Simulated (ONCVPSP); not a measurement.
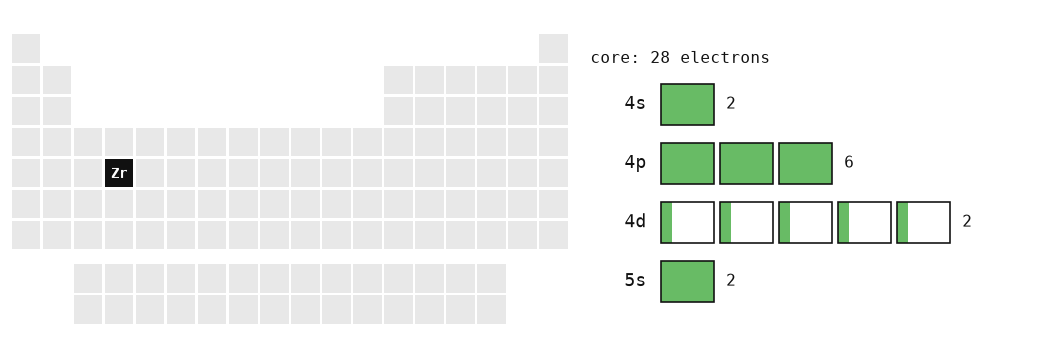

**Figure 1.** Left, the place of zirconium in the periodic table; right, the valence shells of the reference configuration: a box for each of the 2l + 1 orbitals, shaded by the share of the shell that is filled, with the electron count at the right.

# Zr: pseudopotential generation

Zirconium (Zr, Z = 40), core [Ar] 3d10, reference valence 4s2 4p6 4d2 5s2, valence charge 12. Computed at this level: ONCV potential, LDA (Perdew-Wang 92), scalar-relativistic, made with ONCVPSP 4.0.1.

## Results in brief

- outcome: generated
- cutoffs needed: 12 Ha and 19 Ha (the cutoffs at which the residual kinetic energy of the hardest occupied pseudo-wave falls to 1 and 0.1 mHa per electron)
- ghost test: no bound ghost flagged; GHOST(+) flagged for d at 85.0 eV
- largest excitation error: +26 meV (all-electron minus pseudo) for 4s2 4p6 4d1 5s0, out of 4 test configurations
- rms error of d²Exc/dni dnj: 3.94 mHa without and 1.67 mHa with the model core
- range over which the phases arctan(r R′/R) at the test radius agree within 0.05 rad (a looser test near the poles than one of phase shifts): s: up to about 4.2 Ha; p: over the whole range computed; d: up to about 0.5 Ha; f: up to about 4.7 Ha
- hardware: 1 CPU thread, shared host
- wall time: 4.8 s

## Input file
```
# ATOM AND REFERENCE CONFIGURATION
# atsym  z   nc   nv     iexc    psfile
  Zr 40.00    6    4  -001012      upf
#
#   n    l    f
    1    0    2.00
    2    0    2.00
    2    1    6.00
    3    0    2.00
    3    1    6.00
    3    2   10.00
    4    0    2.00
    4    1    6.00
    4    2    2.00
    5    0    2.00
#
# PSEUDOPOTENTIAL AND OPTIMIZATION
# lmax
    3
#
#   l,   rc,      ep,       ncon, nbas, qcut
    0    2.20    0.00    4    7    6.00
    1    1.90    0.00    3    7    7.60
    2    2.75    0.00    4    9    6.30
    3    2.80    0.25    4    7    3.70
#
# LOCAL POTENTIAL
# lloc, lpopt,  rc(5),   dvloc0
    4    5    1.70    0.00
#
# VANDERBILT-KLEINMAN-BYLANDER PROJECTORs
# l, nproj, debl
    0    2    0.80
    1    2    3.80
    2    2    3.20
    3    2    2.20
#
# MODEL CORE CHARGE
# icmod, fcfact, rcfact
    3    5.00    1.50
#
# LOG DERIVATIVE ANALYSIS
# epsh1, epsh2, depsh
   -4.00    5.00    0.02
#
# OUTPUT GRID
# rlmax, drl
    6.00    0.01
#
# TEST CONFIGURATIONS
# ncnf
    4
# nvcnf
#   n    l    f
    4
    4    0    2.00
    4    1    6.00
    4    2    2.00
    5    0    1.00
#
    4
    4    0    2.00
    4    1    6.00
    4    2    2.00
    5    0    0.00
#
    4
    4    0    2.00
    4    1    6.00
    4    2    1.00
    5    0    0.00
#
    5
    4    0    2.00
    4    1    6.00
    4    2    2.00
    5    0    0.00
    5    1    1.00
#
```

Command:
```bash
oncvpsp.x < Zr.dat > Zr.out
```

## Log (extracts)
```
ONCVPSP  (Optimized Norm-Conservinng Vanderbilt PSeudopotential)
scalar-relativistic version 4.0.1

#   n    l    f        energy (Ha)
    1    0    2.00    -6.5410520E+02
    2    0    2.00    -9.0652826E+01
    2    1    6.00    -8.0905194E+01
    3    0    2.00    -1.4833165E+01
    3    1    6.00    -1.1658106E+01
    3    2   10.00    -6.4289237E+00
    4    0    2.00    -2.0035025E+00
    4    1    6.00    -1.1945469E+00
    4    2    2.00    -1.3725284E-01
    5    0    2.00    -1.6864333E-01

Reference configufation results
  iterations    25
  all-electron total energy (Ha)   -3.59459763D+03

Begin loop to  construct optimized pseudo wave functions
and semi-local pseudopoentials for all angular momenta

Calculating optimized projector #   1

 for l=   0

    Fraction of norm inside rc  0.976639
    Optimizing pswf for qcut=   6.00 a_B^-1,  ecut=  18.01 Ha
    Residual kinetic energy error=  2.56D-07 Ha

    Energy error per electron        Cutoff
         Ha          eV             Ha
         0.01000     0.27211        4.03
         0.00100     0.02721       10.27
         0.00010     0.00272       13.03
         0.00001     0.00027       15.28

Calculating optimized projector #   2

 for l=   0

    Fraction of norm inside rc  0.098187
    Optimizing pswf for qcut=   6.00 a_B^-1,  ecut=  18.01 Ha
    Residual kinetic energy error=  1.18D-06 Ha

    Energy error per electron        Cutoff
         Ha          eV             Ha
         0.01000     0.27211        3.11
         0.00100     0.02721        9.94
         0.00010     0.00272       13.36
         0.00001     0.00027       15.98

   Wellstate for l =  1  n =  6
     eigenvalue =   2.6055
     asymptotic potential =   3.1055
     half-point radius =  3.0700

Calculating optimized projector #   1

 for l=   1

    Fraction of norm inside rc  0.859864
    Optimizing pswf for qcut=   7.61 a_B^-1,  ecut=  28.94 Ha
    Residual kinetic energy error=  1.17D-07 Ha

    Energy error per electron        Cutoff
         Ha          eV             Ha
         0.01000     0.27211        7.31
         0.00100     0.02721        9.92
         0.00010     0.00272       19.05
         0.00001     0.00027       22.87

Calculating optimized projector #   2

 for l=   1

    Fraction of norm inside rc  0.173872
    Optimizing pswf for qcut=   7.61 a_B^-1,  ecut=  28.94 Ha
    Residual kinetic energy error=  2.74D-06 Ha

    Energy error per electron        Cutoff
         Ha          eV             Ha
         0.01000     0.27211        8.47
         0.00100     0.02721       16.85
         0.00010     0.00272       23.71
         0.00001     0.00027       27.09

   Wellstate for l =  2  n =  7
     eigenvalue =   3.0627
     asymptotic potential =   3.5627
     half-point radius =  4.4420

Calculating optimized projector #   1

 for l=   2

    Fraction of norm inside rc  0.728433
    Optimizing pswf for qcut=   6.30 a_B^-1,  ecut=  19.83 Ha
    Residual kinetic energy error=  1.17D-08 Ha

    Energy error per electron        Cutoff
         Ha          eV             Ha
         0.01000     0.27211        8.79
         0.00100     0.02721       11.59
         0.00010     0.00272       13.92
         0.00001     0.00027       15.79

Calculating optimized projector #   2

 for l=   2

    Fraction of norm inside rc  0.212277
    Optimizing pswf for qcut=   6.30 a_B^-1,  ecut=  19.83 Ha
    Residual kinetic energy error=  4.36D-07 Ha

    Energy error per electron        Cutoff
         Ha          eV             Ha
         0.01000     0.27211       12.36
         0.00100     0.02721       14.74
         0.00010     0.00272       16.40
         0.00001     0.00027       18.01

   Wellstate for l =  3  n =  4
     eigenvalue =   0.2500
     asymptotic potential =   0.7500
     half-point radius =  8.7348

   Wellstate for l =  3  n =  6
     eigenvalue =   2.4500
     asymptotic potential =   2.9500
     half-point radius =  4.3723

Calculating optimized projector #   1

 for l=   3

    Fraction of norm inside rc  0.045614
    Optimizing pswf for qcut=   3.70 a_B^-1,  ecut=   6.83 Ha
    Residual kinetic energy error=  1.40D-04 Ha

    Energy error per electron        Cutoff
         Ha          eV             Ha
         0.01000     0.27211        1.90
         0.00100     0.02721        4.73
         0.00010     0.00272        7.42
         0.00001     0.00027       21.83

Calculating optimized projector #   2

 for l=   3

    Fraction of norm inside rc  0.340464
    Optimizing pswf for qcut=   3.70 a_B^-1,  ecut=   6.83 Ha
    Residual kinetic energy error=  2.74D-01 Ha

    Energy error per electron        Cutoff
         Ha          eV             Ha
         0.01000     0.27211       25.25
         0.00100     0.02721       32.54
         0.00010     0.00272       37.29
         0.00001     0.00027       50.47

Construct Vanderbilt / Kleinmman-Bylander projectors

B matrix Hermiticity error, ll=   0
   1   2    1.3812E-04

  Orthonormal projector coefficients  4.7243E+00  8.3334E-01

B matrix Hermiticity error, ll=   1
   1   2   -3.9453E-04

  Orthonormal projector coefficients  3.2831E+00  4.2208E-01

B matrix Hermiticity error, ll=   2
   1   2    1.1589E-04

  Orthonormal projector coefficients -6.5194E+00 -3.0406E-01

B matrix Hermiticity error, ll=   3
   1   2   -2.9340E-06

  Orthonormal projector coefficients -3.6919E+00 -1.9701E+00

Model core correction analysis
  based on d2Exc/dn_idn_j

d2excae - all-electron derivatives

   -3.104972D-02   -2.794772D-02   -1.371799D-02   -2.391322D-03
   -2.794788D-02   -2.676071D-02   -1.571453D-02   -3.346371D-03
   -1.371817D-02   -1.571457D-02   -1.774723D-02   -1.248609D-02
   -2.391317D-03   -3.346181D-03   -1.248318D-02   -2.294449D-02

d2excps - pseudofunction derivatives with no core correction

   -4.361433D-02   -3.343180D-02   -1.413031D-02   -3.616764D-03
   -3.343284D-02   -3.147134D-02   -1.706641D-02   -3.794559D-03
   -1.413059D-02   -1.706653D-02   -1.878216D-02   -1.252895D-02
   -3.617165D-03   -3.794405D-03   -1.252605D-02   -2.305611D-02

rms 2nd derivative error    3.942622E-03

rmatch, rhocmatch    0.8344    7.8477

Teter function model core charge with specified parameters

d2excps - pseudofunction derivatives with core correction

   -2.738294D-02   -2.455607D-02   -1.212215D-02   -2.321044D-03
   -2.455596D-02   -2.523181D-02   -1.536606D-02   -3.175990D-03
   -1.212209D-02   -1.536598D-02   -1.820136D-02   -1.241564D-02
   -2.321003D-03   -3.175784D-03   -1.241274D-02   -2.294418D-02

rms 2nd derivative error    1.666065E-03

Pseudoatom total energy  -47.695562

Diagnostic tests using Vanderbilt-Kleinman-Bylander pseudopotentials
  1 or more projectors used as specified by nproj input data

   l    rcore       rmatch      e in        delta e   norm test  slope test

   0   2.2122340   2.2794022  -2.0035025   0.0000012   1.0001215   1.0001096
   0   2.2122340   2.2794022  -0.1686433   0.0000010   1.0000193   1.0000151

   1   1.9049411   1.9627792  -1.1945469  -0.0000007   1.0000637   1.0000723
   1   1.9049411   1.9627792   2.6054531   0.0000905   1.0002267   1.0002267

   2   2.7603004   2.8441091  -0.1372528  -0.0000010   1.0002359   1.0002352
   2   2.7603004   2.8441091   3.0627472  -0.0000629   1.0170222   1.0170222

   3   2.8102846   2.8956109   0.2500000   0.0000035   1.0000036   1.0000036
   3   2.8102846   2.8956109   2.4500000   0.0000248   1.0000374   1.0000374

 Testing for bound ghosts
   n   l    E NL Schr. Eq   E Basis Diag.   E Cutoff

   1   0       -2.003501       -2.003501     39.04
   2   0       -0.168642       -0.150116     39.04

   2   1       -1.194548       -1.194536     61.56

   3   2       -0.137254       -0.136700     58.18

 Testing for highly-localized positive-energy ghosts
       l    <radius>/rc     E Basis Diag.   E Cutoff

       2        0.310121        3.122703     58.18  WARNING - GHOST(+)

Test configuration 0

   n   l     f        eae           eps        diff
   1   0  2.0000 -654.10519733
   2   0  2.0000  -90.65282610
   2   1  6.0000  -80.90519352
   3   0  2.0000  -14.83316538
   3   1  6.0000  -11.65810626
   3   2 10.0000   -6.42892366
   4   0  2.0000   -2.00350249   -2.00350131    1.18D-06
   4   1  6.0000   -1.19454695   -1.19454765   -6.99D-07
   4   2  2.0000   -0.13725284   -0.13725383   -9.86D-07
   5   0  2.0000   -0.16864333   -0.16864230    1.03D-06

    Total energies and differences
      AE_ref= -3.59459763D+03  AE_tst= -3.59459763D+03  dif=  0.00D+00
      PS_ref= -4.76955622D+01  PS_tst= -4.76955622D+01  dif= -2.13D-14
      PSP excitation error=  2.13D-14

Test configuration 1

   n   l     f        eae           eps        diff
   1   0  2.0000 -654.35617814
   2   0  2.0000  -90.90154321
   2   1  6.0000  -81.15407277
   3   0  2.0000  -15.08208349
   3   1  6.0000  -11.90700240
   3   2 10.0000   -6.67765692
   4   0  2.0000   -2.25177581   -2.25290848   -1.13D-03
   4   1  6.0000   -1.44262564   -1.44289623   -2.71D-04
   4   2  2.0000   -0.37430627   -0.37415950    1.47D-04
   5   0  1.0000   -0.37544744   -0.37548520   -3.78D-05

    Total energies and differences
      AE_ref= -3.59459763D+03  AE_tst= -3.59432771D+03  dif=  2.70D-01
      PS_ref= -4.76955622D+01  PS_tst= -4.74255863D+01  dif=  2.70D-01
      PSP excitation error= -5.11D-05

Test configuration 2

   n   l     f        eae           eps        diff
   1   0  2.0000 -654.65007928
   2   0  2.0000  -91.19234497
   2   1  6.0000  -81.44509034
   3   0  2.0000  -15.37278072
   3   1  6.0000  -12.19765936
   3   2 10.0000   -6.96810935
   4   0  2.0000   -2.53972503   -2.54255878   -2.83D-03
   4   1  6.0000   -1.72935106   -1.72997583   -6.25D-04
   4   2  2.0000   -0.64352313   -0.64310953    4.14D-04

    Total energies and differences
      AE_ref= -3.59459763D+03  AE_tst= -3.59384135D+03  dif=  7.56D-01
      PS_ref= -4.76955622D+01  PS_tst= -4.69390856D+01  dif=  7.56D-01
      PSP excitation error= -1.89D-04

Test configuration 3

   n   l     f        eae           eps        diff
   1   0  2.0000 -655.13249418
   2   0  2.0000  -91.68233807
   2   1  6.0000  -81.93447725
   3   0  2.0000  -15.85692979
   3   1  6.0000  -12.68174218
   3   2 10.0000   -7.45296858
   4   0  2.0000   -3.00040160   -3.00012409    2.78D-04
   4   1  6.0000   -2.17907707   -2.17722812    1.85D-03
   4   2  1.0000   -1.04288328   -1.04093870    1.94D-03

    Total energies and differences
      AE_ref= -3.59459763D+03  AE_tst= -3.59300273D+03  dif=  1.59D+00
      PS_ref= -4.76955622D+01  PS_tst= -4.61016142D+01  dif=  1.59D+00
      PSP excitation error=  9.51D-04

Test configuration 4

   n   l     f        eae           eps        diff
   1   0  2.0000 -654.39960412
   2   0  2.0000  -90.94449958
   2   1  6.0000  -81.19695311
   3   0  2.0000  -15.12540142
   3   1  6.0000  -11.95028863
   3   2 10.0000   -6.72088348
   4   0  2.0000   -2.29444739   -2.29659524   -2.15D-03
   4   1  6.0000   -1.48467701   -1.48515854   -4.82D-04
   4   2  2.0000   -0.40995370   -0.40966463    2.89D-04
   5   1  1.0000   -0.25853325   -0.25855373   -2.05D-05

    Total energies and differences
      AE_ref= -3.59459763D+03  AE_tst= -3.59418769D+03  dif=  4.10D-01
      PS_ref= -4.76955622D+01  PS_tst= -4.72855005D+01  dif=  4.10D-01
      PSP excitation error= -1.24D-04
```

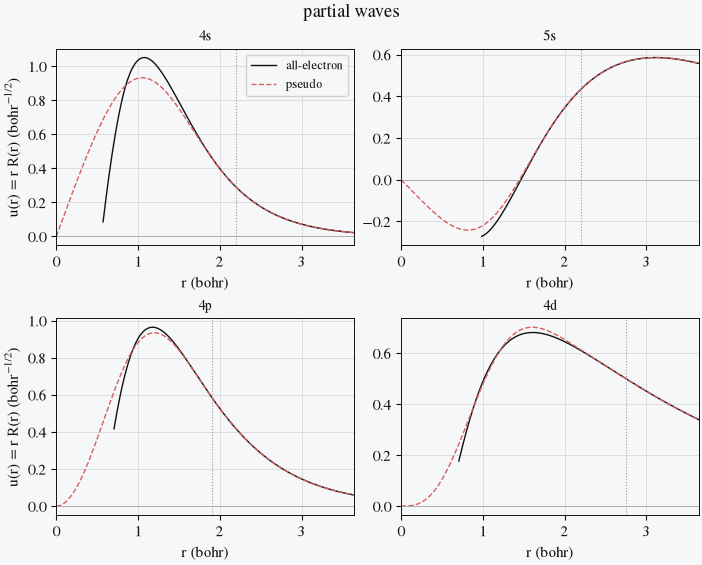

**Figure 2.** All-electron valence functions (solid) with their pseudo partners (dashed). Dotted lines mark the matching radii. The innermost oscillations of some all-electron curves aren't drawn. Pseudo-waves: 4s has no node; 5s has a node at about 1.4 bohr; 4p has no node; 4d has no node. A node in 5s is expected, since a lower shell of the same l is also in the valence and the two must stay orthogonal.

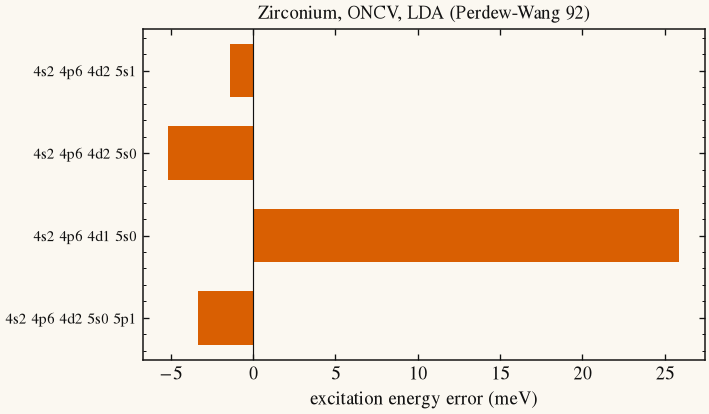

**Figure 3.** Errors, all-electron minus pseudo, of the energies of valence configurations relative to the unpolarised reference 4s2 4p6 4d2 5s2.

- Worst configuration: 4s2 4p6 4d1 5s0 (charge +3): the error is +26 meV on an all-electron energy of +43.40 eV relative to the reference, or 0.06 %.
- Errors in meV: 4s2 4p6 4d2 5s1: -1.4; 4s2 4p6 4d2 5s0: -5.1; 4s2 4p6 4d1 5s0: +26; 4s2 4p6 4d2 5s0 5p1: -3.4.

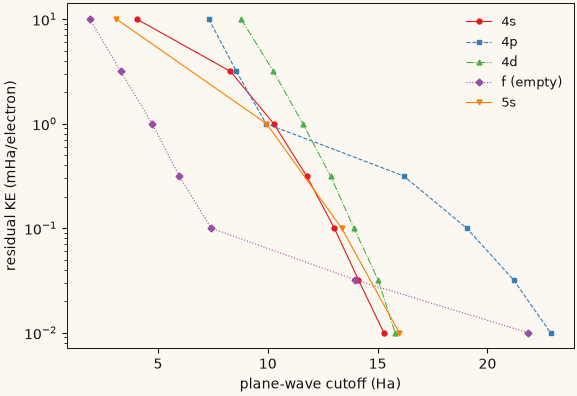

**Figure 4.** Residual kinetic energy of the pseudo-waves (the first of each channel, and further valence shells) beyond the plane-wave cutoff, as the generator prints it.

- Cutoffs for 1 mHa per electron: 4d: 12 Ha; 4s: 10 Ha; 5s: 9.9 Ha; 4p: 9.9 Ha; f (empty): 4.7 Ha.
- Cutoffs for the occupied states: 12 Ha for 1 mHa and 19 Ha for 0.1 mHa per electron. The first is set by 4d.
